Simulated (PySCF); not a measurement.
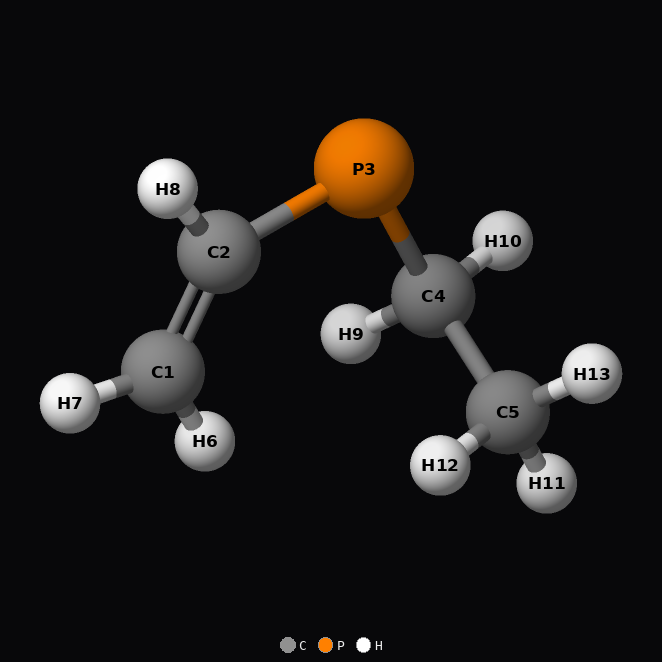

State: charge −1, singlet. The geometry was computed by an optimisation with GFN2-xTB. No frequency run is at hand to confirm it as a minimum. Properties computed with B3LYP/pcJ-1 indirect spin-spin coupling, non-relativistic, gas phase (PySCF 2.14.0). Isotopes: 13C, 1H, 31P.

Give the spin–spin coupling constants of these pairs, with the number of bonds between them: C2/P3, P3/C4, P3/C5, P3/H10, P3/H8, P3/H6, P3/H12, P3/H7.

| pair | bonds apart | J (Hz) |
| --- | --- | --- |
| C2, P3 | 1 | −70.8 |
| P3, C4 | 1 | −58.9 |
| P3, C5 | 2 | 1.4 |
| P3, H10 | 2 | 24.7 |
| P3, H8 | 2 | 50.7 |
| P3, H6 | 3 | 6.3 |
| P3, H12 | 3 | 3.1 |
| P3, H7 | 3 | 5.5 |

The geometry is semi-empirical. Around P such bond lengths and angles can be off by a tenth of an ångström or more and by several degrees, and values that hang on the shape move with them.

The B3LYP/pcJ-1 indirect spin-spin coupling run behind this (13 atoms in its input) took 33 s (wall time) on one thread of Arm Neoverse V1, with a peak memory of 0.9 GiB. The host was shared with other jobs, which can slow a run.
